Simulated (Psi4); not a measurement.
# CH5FOSi (SMILES CO[SiH2]F) at r2SCAN/def2-TZVPD (density fitting, sweep point 5)

What is the vertical electron affinity of CH5FOSi at r2SCAN/def2-TZVPD (density fitting, sweep point 5)? 

The calculation is run with Psi4 1.11.

4 further runs of the same task are left out: 4 set aside as unsound or not needed. Runs told in other sessions of the task aren't counted.

### 1 The molecule

CH5FOSi: 9 atoms, total charge 0, spin state singlet. SMILES: `CO[SiH2]F`. Geometry: relaxed at PBE0-D4/def2-TZVP. This is one conformer, not always the lowest.

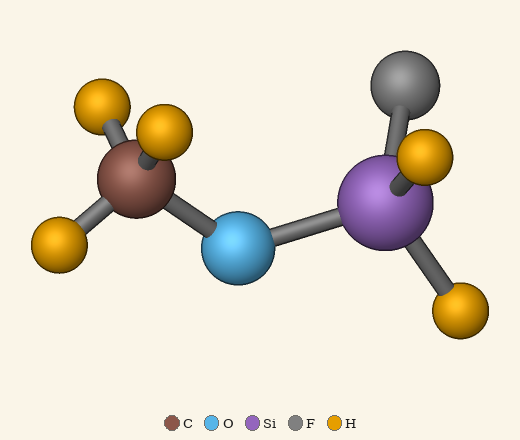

Viewed from a chosen angle; carbon brown, oxygen blue, silicon purple, fluorine grey, hydrogen amber.

### 2 A single-point energy at r2SCAN/def2-TZVPD (density fitting, sweep point 5)

Contents of calc.in:

```
memory 1600 mb

molecule {
  0 1
  C     -0.52950126     2.17450785    -1.30088746
  O     -1.40520035    -0.12132042    -0.26078221
  Si     0.31917474    -2.13104415     1.28482479
  F      2.27145080    -3.52471717    -0.54820955
  H      0.35829207     1.85004188    -3.13845715
  H     -2.14653990     3.42720730    -1.55524460
  H      0.83790456     3.10576489    -0.05480206
  H     -1.41389309    -4.04722644     2.32795361
  H      1.87536421    -0.82051908     3.21310133
  units au
  symmetry c1
}

set basis def2-TZVPD
set puream true
set scf_type df
set dft_radial_points 75
set dft_spherical_points 302

result, w = energy("r2scan", return_wfn=True)
print_variables()
```

The run is started by

```bash
psi4 -i calc.in -o calc.out -n 1
```

calc.out:

```text
[...]
  Running in c1 symmetry.
[...]
  Nuclear repulsion =  182.271974624346029
[...]
  Multiplicity = 1
[...]
  Nalpha       = 21
  Nbeta        = 21
[...]
    Number of basis functions: 205
[...]
   @DF-RKS iter   1:  -505.44540668147386   -3.11493e-01   4.27191e-03 DIIS/ADIIS
[...]
   @DF-RKS iter   9:  -505.74333053109245   -1.31754e-07   4.50584e-07 DIIS
[...]
    Orbital Energies [Eh]
    ---------------------
    Doubly Occupied:
       1A    -65.864565     2A    -24.478755     3A    -18.969511
       4A    -10.093171     5A     -5.237845     6A     -3.580861
       7A     -3.579088     8A     -3.577466     9A     -1.147178
      10A     -0.995720    11A     -0.669256    12A     -0.524170
      13A     -0.459190    14A     -0.438516    15A     -0.437421
      16A     -0.404924    17A     -0.401864    18A     -0.374454
      19A     -0.320501    20A     -0.292068    21A     -0.278697
[...]
  @DF-RKS Final Energy:  -505.74333053109245
   => Energetics <=
    Nuclear Repulsion Energy =            182.2719746243460293
    One-Electron Energy =               -1061.3696866506625156
    Two-Electron Energy =                 420.6337480460811094
    DFT Exchange-Correlation Energy =     -47.2793665508570982
    Empirical Dispersion Energy =           0.0000000000000000
    VV10 Nonlocal Energy =                  0.0000000000000000
    Total Energy =                       -505.7433305310924538
[...]
 Multipole Moments:
 ------------------------------------------------------------------------------------
     Multipole            Electronic (a.u.)      Nuclear  (a.u.)        Total (a.u.)
 ------------------------------------------------------------------------------------
 L = 1.  Multiply by 2.5417464519 to convert [e a0] to [Debye]
 Dipole X            :          1.8924376           -1.9439440           -0.0515063
 Dipole Y            :         -5.3448138            5.9446443            0.5998305
 Dipole Z            :         -0.3966696            0.5177225            0.1210529
 Magnitude           :                                                    0.6140874
[...]
```

It took 40 s on 1 thread of Intel Xeon at 2.60GHz (Ice Lake), shared host; peak memory 1.1 GiB.

### 3 The doublet anion at the same level

Contents of input.inp:

```
memory 1600 mb

molecule {
  -1 2
  C     -0.52950126     2.17450785    -1.30088746
  O     -1.40520035    -0.12132042    -0.26078221
  Si     0.31917474    -2.13104415     1.28482479
  F      2.27145080    -3.52471717    -0.54820955
  H      0.35829207     1.85004188    -3.13845715
  H     -2.14653990     3.42720730    -1.55524460
  H      0.83790456     3.10576489    -0.05480206
  H     -1.41389309    -4.04722644     2.32795361
  H      1.87536421    -0.82051908     3.21310133
  units bohr
  symmetry c1
}

set basis def2-TZVPD
set reference uks
set puream true
set scf_type df
set dft_radial_points 75
set dft_spherical_points 302
set maxiter 100

energy("r2scan")
```

The run is started by

```bash
psi4 -n 1 input.inp input.out
```

input.out:

```text
[...]
  Running in c1 symmetry.
[...]
  Nuclear repulsion =  182.271974624346029
[...]
  Multiplicity = 2
[...]
  Nalpha       = 22
  Nbeta        = 21
[...]
    Number of basis functions: 205
[...]
   @DF-UKS iter   1:  -505.07542301645793    5.84902e-02   5.45498e-03 ADIIS/DIIS
[...]
   @DF-UKS iter  13:  -505.70022628083325   -2.60003e-07   5.28995e-07 DIIS
[...]
   @S^2 Observed:                7.504964565E-01
[...]
    Orbital Energies [Eh]
    ---------------------
    Alpha Occupied:
       1A    -65.722083     2A    -24.340643     3A    -18.826564
       4A     -9.943344     5A     -5.095590     6A     -3.438570
       7A     -3.436722     8A     -3.435490     9A     -1.008622
      10A     -0.851664    11A     -0.523412    12A     -0.383409
      13A     -0.318061    14A     -0.295158    15A     -0.293784
      16A     -0.264508    17A     -0.261770    18A     -0.236172
      19A     -0.180665    20A     -0.149644    21A     -0.135557
      22A      0.086371
    Alpha Virtual:
      23A      0.104053    24A      0.118460    25A      0.124325
[...]
  @DF-UKS Final Energy:  -505.70022628083325
   => Energetics <=
    Nuclear Repulsion Energy =            182.2719746243460293
    One-Electron Energy =               -1067.2966673089890719
    Two-Electron Energy =                 426.6912104927238829
    DFT Exchange-Correlation Energy =     -47.3667440889141034
    Empirical Dispersion Energy =           0.0000000000000000
    VV10 Nonlocal Energy =                  0.0000000000000000
    Total Energy =                       -505.7002262808332489
  UHF NO Occupations:
  HONO-2 :   20  A 1.9999444
  HONO-1 :   21  A 1.9999258
[...]
 Multipole Moments:
 ------------------------------------------------------------------------------------
     Multipole            Electronic (a.u.)      Nuclear  (a.u.)        Total (a.u.)
 ------------------------------------------------------------------------------------
 L = 1.  Multiply by 2.5417464519 to convert [e a0] to [Debye]
 Dipole X            :          2.2695649           -1.9439440            0.3256209
 Dipole Y            :         -6.1457352            5.9446443           -0.2010909
 Dipole Z            :          0.0234256            0.5177225            0.5411480
 Magnitude           :                                                    0.6628029
[...]
```

Run time: 89 s. Hardware: 1 thread of Intel Xeon at 2.60GHz (Ice Lake), shared host; peak memory 1.2 GiB.

### 4 Results

At r2SCAN/def2-TZVPD (density fitting, sweep point 5):

| quantity | value |
| --- | --- |
| singlet CH5FOSi: total energy | -505.74333 Eh |
| singlet CH5FOSi: dipole moment | 1.56 D |
| singlet CH5FOSi: HOMO energy | -7.58 eV |
| singlet CH5FOSi: LUMO energy | 0.13 eV |
| singlet CH5FOSi: HOMO–LUMO gap | 7.72 eV |
| doublet anion: total energy | -505.70023 Eh |
| doublet anion: HOMO energy (highest over α and β) | 2.35 eV |
| doublet anion: LUMO energy (lowest over α and β) | 2.83 eV |
| doublet anion: ⟨S²⟩ | 0.750 |
| vertical electron affinity (to the doublet anion) | -1.173 eV |

What this shows: The anion lies 1.17 eV (113 kJ/mol) above the neutral: the electron isn't bound at this level, and such a value depends on the basis. The HOMO (doublet anion) lies at positive energy, 2.35 eV, from the functional's self-interaction, a short basis or an electron that isn't bound; only total energies against the neutral tell.
